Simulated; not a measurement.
**Geometry relaxation of LiC₁₈ (part 1 of 3)**

The run: geometry relaxation of LiC₁₈ (slab, 19 atoms in the cell). Method and program: DFT PBE, scalar-relativistic, plane waves, PAW, spin-polarised.

It belongs to a series of runs on one base structure; here: end point A relaxed. Figures and captions count atoms from 1; the log counts them from 0 in places.

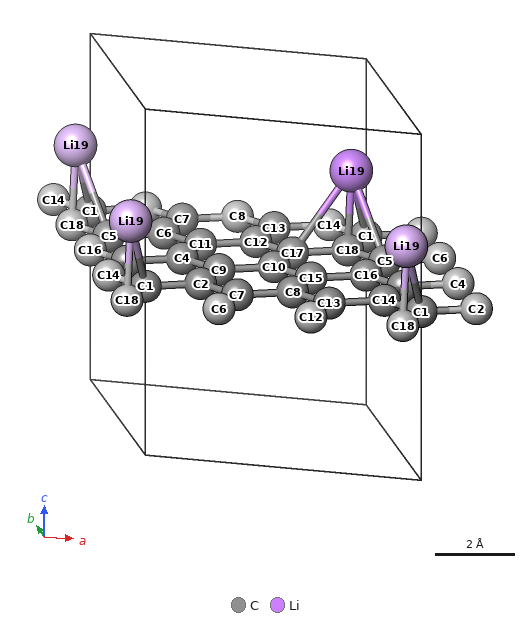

**Figure 1.** The starting structure (ball-and-stick view of the cell of the calculation, with the vacuum cut short, seen slightly off an axis; neighbours outside the cell are drawn fainter; atoms are numbered from 1 in the order of the input). An atom can appear more than once, as a periodic image.

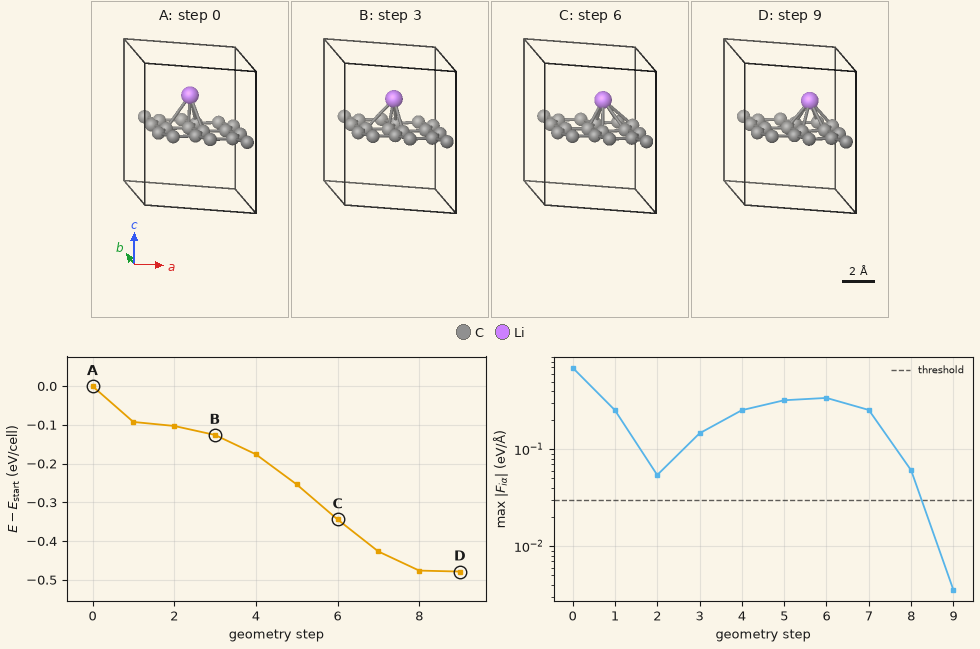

**Figure 2.** Frames of the relaxation (ball-and-stick view of the cell of the calculation, with the vacuum cut short (origin shifted), seen slightly off an axis) above the curves, on which the letters mark them (the first geometry is step 0 here and step 1 in the log).

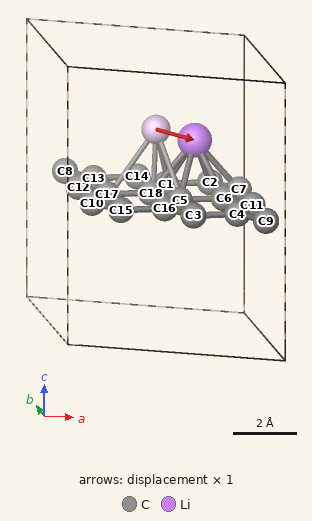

**Figure 3.** Start (faint) and end (solid) with the displacements as red arrows, at true length (ball-and-stick view of the cell of the calculation, with the vacuum cut short (origin shifted), seen slightly off an axis). Over 9 geometry steps the energy falls by 0.478 eV per cell of the calculation. The largest force component goes from 0.7 to 0.0035 eV/Å. Li19 moves most: 1.33 Å. By element the largest moves are Li 1.33 Å, C 0.08 Å. The cell stays as it was. Among the contacts that change: C7–Li19 3.465 → 2.199 Å, C2–Li19 3.194 → 2.198 Å, C6–Li19 3.162 → 2.197 Å, C17–Li19 2.577 → 3.296 Å. New near contacts form: C2–Li19 (3.19 → 2.20 Å), C6–Li19 (3.16 → 2.20 Å), C7–Li19 (3.47 → 2.20 Å). Among the angles that change: C17–C18–Li19 92.3° → 130.1°, C6–C5–Li19 104.6° → 71.0°, C2–C1–Li19 104.4° → 71.1°. (Atoms are counted from 1 in the order of the input.)

These pictures come from the run below.

Input file:
```yaml
crystal:
  lattice:
    - [7.398, 0.0, 0.0]
    - [-3.699, 6.406856, 0.0]
    - [0.0, 0.0, 12.0]
  atoms:
    - { symbol: C, position: [0.0, 0.0, 0.0833333] }
    - { symbol: C, position: [0.2222222, 0.1111111, 0.0833333] }
    - { symbol: C, position: [0.0, 0.3333333, 0.0833333] }
    - { symbol: C, position: [0.2222222, 0.4444444, 0.0833333] }
    - { symbol: C, position: [0.0, 0.6666667, 0.0833333] }
    - { symbol: C, position: [0.2222222, 0.7777778, 0.0833333] }
    - { symbol: C, position: [0.3333333, 0.0, 0.0833333] }
    - { symbol: C, position: [0.5555556, 0.1111111, 0.0833333] }
    - { symbol: C, position: [0.3333333, 0.3333333, 0.0833333] }
    - { symbol: C, position: [0.5555556, 0.4444444, 0.0833333] }
    - { symbol: C, position: [0.3333333, 0.6666667, 0.0833333] }
    - { symbol: C, position: [0.5555556, 0.7777778, 0.0833333] }
    - { symbol: C, position: [0.6666667, 0.0, 0.0833333] }
    - { symbol: C, position: [0.8888889, 0.1111111, 0.0833333] }
    - { symbol: C, position: [0.6666667, 0.3333333, 0.0833333] }
    - { symbol: C, position: [0.8888889, 0.4444444, 0.0833333] }
    - { symbol: C, position: [0.6666667, 0.6666667, 0.0833333] }
    - { symbol: C, position: [0.8888889, 0.7777778, 0.0833333] }
    - { symbol: Li, position: [0.9019814, 0.7786687, 0.2575], spin: 1.0 }
magnetization:
  spin_polarized: true
basis:
  ecutwfc: 420.0
kpoints:
  mp_grid: { grid: [2, 2, 1] }
hamiltonian:
  xc: pbe
scf:
  occupations: { method: gaussian, width: 0.05 }
  lower_state_search: "off"
relax:
  f_tol: 0.03
  max_steps: 60
  adjacent_minimum: "off"
```

Launch command:
```bash
dft run input.yaml --threads 2 --pin off --max-ram 5120MiB --backend cpu --events-out ev --progress --plain --runs-dir out
```

Output:
```
Engine: dft, x86_64-unknown-linux-gnu
Pseudopotentials: kind: paw
Pseudopotential: C, paw, valence charge 4, recommended cutoff 420 eV (normal), C.paw
Pseudopotential: Li, paw, valence charge 3, recommended cutoff 420 eV (normal), Li.paw
Functional definition: PBE
  parameter kappa = 0.804
  parameter beta = 0.06672455060314922
  exchange = pbe_x(kappa = kappa, mu = beta*pi^2/3)
  correlation = pbe_c(beta = beta)
Crystal: 19 atoms, lattice volume = 568.775 Å³
Basis set: ecut = 420 eV, 11177 PW (Γ), exchange–correlation on 100×100×162 points (8 copies of the dense FFT grid, shifted against one another)
Bands: 57, of which v1, the nominal top of the filled ones, is band 38 counted from 1 (37 counted from 0)
Symmetry: 1 space group operations
Space group: P1 (ITA 1), of the structure as read, at distance tolerance 8.3e-5 Å
Magnetic group: BNS 1.1 (UNI 1), of the structure as read, at distance tolerance 8.3e-5 Å
k-points: 4
Non-local potential: C, projectors of the file, l = 0: 2, l = 1: 2, l = 2: 1
Non-local potential: Li, projectors of the file, l = 0: 3, l = 1: 2, l = 2: 1
PAW form: soft (Blöchl's): semilocal exchange-correlation on the pseudo side does not see the compensation charge
PAW one-centre angular grid: C, 110 points (default); XC on 64 Gauss nodes
PAW one-centre angular grid: Li, 110 points (default); XC on 64 Gauss nodes
Initial density: superposition of atomic densities (neutral atoms: chi_scale 0, normalization atom)
Starting moments: Σ|m| = 1 μB on 1 of 19 sites
Initial wavefunctions: pseudopotential atomic-orbital guess
Functional: x = pbe(κ = 0.804, μ = 0.2195149727645171), c = pbe(β = 0.06672455060314922)
SCF iter   1: F=—  HF=-4732.872865 eV  |F-HF|=—  |Δ(HF+E_count)|=         —  Δρ=3.97e-2 (↑3.97e-2 ↓3.90e-2)  dr2=2.99e1  dr2_m=1.78e0  M=0.000 μB ∫|m|=0.040 μB  β_m=0.30  ethr=3.10e-3  ⟨swp⟩=12.8  Hψ=3157  notcnv=0  defer=50
preconditioner: auto → Resta (q_TF=auto, 1.946 Å⁻¹)  ε∞=1.7  [insulator: Δε(μ)=1.673 eV  Ē_g=16.099 eV  σ=0.050 eV  W_gap=1.00  n_scr=66 (ndim 8)  ℏωp=13.3 eV  f_vac=0.598  D(μ)=0.00/eV (n_scr^D=0)  ε∞_Penn≈1.7  vacuum switching on, ρ_ref=1.9e-2 e/Å³]
spin=Collinear: Resta preconditioning applied to the charge; magnetization (m = ρ↑ − ρ↓) channel mixes plain (no charge-response kernel on spin).
SCF iter   2: F=—  HF=-4725.402335 eV  |F-HF|=—  |Δ(HF+E_count)|=    7.47e0  Δρ=2.59e-2 (↑2.59e-2 ↓2.55e-2)  dr2=1.21e1  dr2_m=8.86e-1  M=0.000 μB ∫|m|=0.034 μB  β_m=0.30  ethr=3.10e-3  ⟨swp⟩=3.5  Hψ=924  notcnv=0  defer=105
SCF iter   3: F=—  HF=-4720.713163 eV  |F-HF|=—  |Δ(HF+E_count)|=    4.69e0  Δρ=1.01e-2 (↑1.00e-2 ↓1.01e-2)  dr2=1.83e-1  dr2_m=4.39e-1  M=0.000 μB ∫|m|=0.046 μB  β_m=0.30  ethr=3.10e-3  ⟨swp⟩=8.5  Hψ=1565  notcnv=0  defer=99
SCF iter   4: F=—  HF=-4720.812674 eV  |F-HF|=—  |Δ(HF+E_count)|=   9.95e-2  Δρ=6.88e-3 (↑6.85e-3 ↓6.88e-3)  dr2=4.90e-2  dr2_m=2.19e-1  M=0.000 μB ∫|m|=0.027 μB  β_m=0.30  ethr=2.44e-4  ⟨swp⟩=4.1  Hψ=873  notcnv=0  defer=97
SCF iter   5: F=—  HF=-4720.878084 eV  |F-HF|=—  |Δ(HF+E_count)|=   6.54e-2  Δρ=4.61e-3 (↑4.61e-3 ↓4.61e-3)  dr2=4.97e-3  dr2_m=1.09e-1  M=0.000 μB ∫|m|=0.020 μB  β_m=0.30  ethr=6.53e-5  ⟨swp⟩=2.2  Hψ=729  notcnv=0  defer=100
SCF iter   6: F=—  HF=-4720.905835 eV  |F-HF|=—  |Δ(HF+E_count)|=   2.78e-2  Δρ=3.24e-3 (↑3.24e-3 ↓3.24e-3)  dr2=2.41e-4  dr2_m=5.46e-2  M=0.000 μB ∫|m|=0.015 μB  β_m=0.30  ethr=6.63e-6  ⟨swp⟩=2.0  Hψ=724  notcnv=0  defer=100
Mixer restart at iter 6: flushing history
spin-set hold released at iteration 6 (site moments contracting): the magnetisation degrees of freedom join the quasi-Newton model from the next iteration; the mixer history was flushed
SCF iter   7: F=—  HF=-4720.919149 eV  |F-HF|=—  |Δ(HF+E_count)|=   1.33e-2  Δρ=2.29e-3 (↑2.29e-3 ↓2.29e-3)  dr2=1.14e-4  dr2_m=2.73e-2  M=0.000 μB ∫|m|=0.012 μB  β_m=0.65  ethr=3.21e-7  ⟨swp⟩=2.0  Hψ=692  notcnv=0  defer=100
SCF iter   8: F=—  HF=-4720.932816 eV  |F-HF|=—  |Δ(HF+E_count)|=   1.37e-2  Δρ=2.75e-5 (↑2.56e-5 ↓2.75e-5)  dr2=5.48e-6  dr2_m=2.92e-6  M=0.000 μB ∫|m|=0.001 μB  β_m=0.77  ethr=1.52e-7  ⟨swp⟩=2.4  Hψ=705  notcnv=0  defer=100
iter 9 did not close the SCF: its close was put off for a magnetic moment that had not settled (scf_convergence_deferred on its scf_iter line)
SCF iter   9: F=-4720.932821 eV  HF=-4720.932826 eV  |F-HF|=4.36e-6  |Δ(HF+E_count)|=   1.02e-5  Δρ=1.30e-5 (↑1.30e-5 ↓1.25e-5)  dr2=5.79e-6  dr2_m=2.56e-7  M=0.000 μB ∫|m|=0.001 μB  β_m=0.77  ethr=7.31e-9  ⟨swp⟩=4.0  Hψ=1261  notcnv=0
iter 10 did not close the SCF: its close was put off for a magnetic moment that had not settled (scf_convergence_deferred on its scf_iter line)
SCF iter  10: F=-4720.932823 eV  HF=-4720.932826 eV  |F-HF|=2.81e-6  |Δ(HF+E_count)|=   1.41e-7  Δρ=8.78e-6 (↑7.75e-6 ↓8.78e-6)  dr2=3.28e-6  dr2_m=5.65e-8  M=0.000 μB ∫|m|=0.000 μB  β_m=0.67  ethr=7.31e-9  ⟨swp⟩=1.9  Hψ=1387  notcnv=0
SCF iter  11: F=-4720.932825 eV  HF=-4720.932825 eV  |F-HF|=9.21e-8  |Δ(HF+E_count)|=   5.79e-7  Δρ=2.27e-6 (↑2.23e-6 ↓2.27e-6)  dr2=1.29e-7  dr2_m=7.01e-9  M=0.000 μB ∫|m|=0.000 μB  ethr=4.37e-9  ⟨swp⟩=2.0  Hψ=1086  notcnv=0
WARN: the starting moments were not kept: the SCF closed with an absolute magnetisation of 1.9e-4 μB, where they sum to 1 μB in size (1 site). That is at most 0.1 of that sum. Measured as dr2_m measures the in/out step, that magnetisation stands 1.6e-9 eV from none, at or under the dr2_threshold of 2.3e-5 eV: it is no larger than a step whose dr2_m would equal this threshold. The system may hold no moment; this SCF shows only that its start led to no more than that. To try another start: raise the starting moments (crystal.atoms[].spin, magnetization.per_species, magnetization.initial_magnetization, or on a non-collinear deck that types none of these the spinor_matrix: blocks that start its atoms; where the total moment is fixed, keep their sum and leave initial_magnetization as it is; typed ones take the place of any that the run laid by itself, positive ones on a crystal's lanthanoids without a Hubbard term where scf.initial_density.shell_occupations: [] is typed) or, if the notice of its spin-set hold's release reads "site moments contracting" or "site moments show no strong build", lengthen the hold (scf.mixing.spin_hold: { on: { confirm: 4 } }). Each may lead to a state that holds a moment. A second SCF, from the converged charge density, with the starting moments and any scf.initial_density.shell_occupations laid on it anew, would have followed, and was not run: the deck does not ask for one (magnetization.retry_lost_moments is false, the default). To let it run, set magnetization.retry_lost_moments: true and run the deck again, where that key's refused combinations let it; where memory then withholds it, that run's warning says so.
SCF 1 converged in 11 iterations: F = -4720.932825 eV  dr2 = 1.29e-7
  greatest PAW one-centre occupation: 1.000 electrons in one spin orbital (limit 2), on the Li atom at site 18 (counted from 0), in its partial waves of l = 0
relax step   1: F+E_penalty+E_count = -4720.93282531 eV  Δ(F+E_penalty+E_count) = +0.000e0 eV  max|allowed force component| = 6.976e-1 eV/Å  Δτ_max = 0.0000 Å  (11 SCF iters, dr2 threshold 2.25e-5 eV, accepted)
Initial density: handed on by an earlier stage of this run
Starting moments: Σ|m| = 1 μB on 1 of 19 sites; this step starts from the density that it was given
Initial wavefunctions: those handed on with the density
iter 1 solved again at ethr=8.48e-5 eV; its pass at ethr=3.10e-3 eV (dr2=6.36e-2 eV) is discarded
```

Timing: the PBE relaxation behind this (19 atoms in its input) took 63 s of wall time on 2 threads of AMD EPYC 7B13 (Zen 3), with a peak memory of 0.97 GiB. The host was shared, so the time is rough. The program was a development build.
